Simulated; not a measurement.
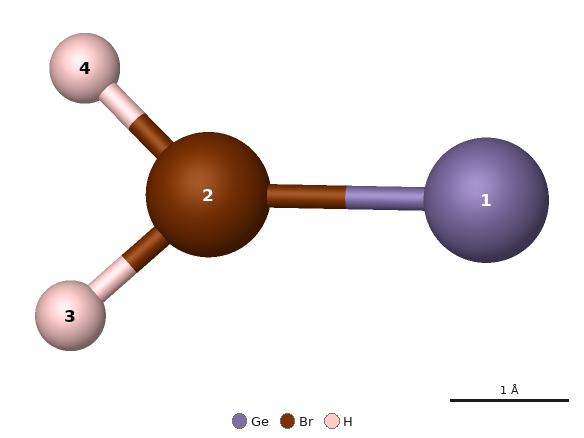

Orthographic view with a scale bar. The species has charge +1 and is a spin singlet. Computed geometry: PBE-D4/def2-SVP optimisation. No frequency run is at hand to confirm it as a minimum.

Reconstruct the coordinates (Å) as seen: x to the right, y up, z towards the viewer, origin at the mean of the atomic positions.

```xyz
4
BrGeH2
Ge   2.32  -0.05   0.43
Br  -0.03   0.00  -0.01
H   -1.21  -1.03   0.00
H   -1.08   1.07  -0.43
```

The calculation behind this (4 atoms in its input) took 6 s of wall time on 2 threads of Intel Xeon 6975P-C. The host was shared, and the program was a development build.
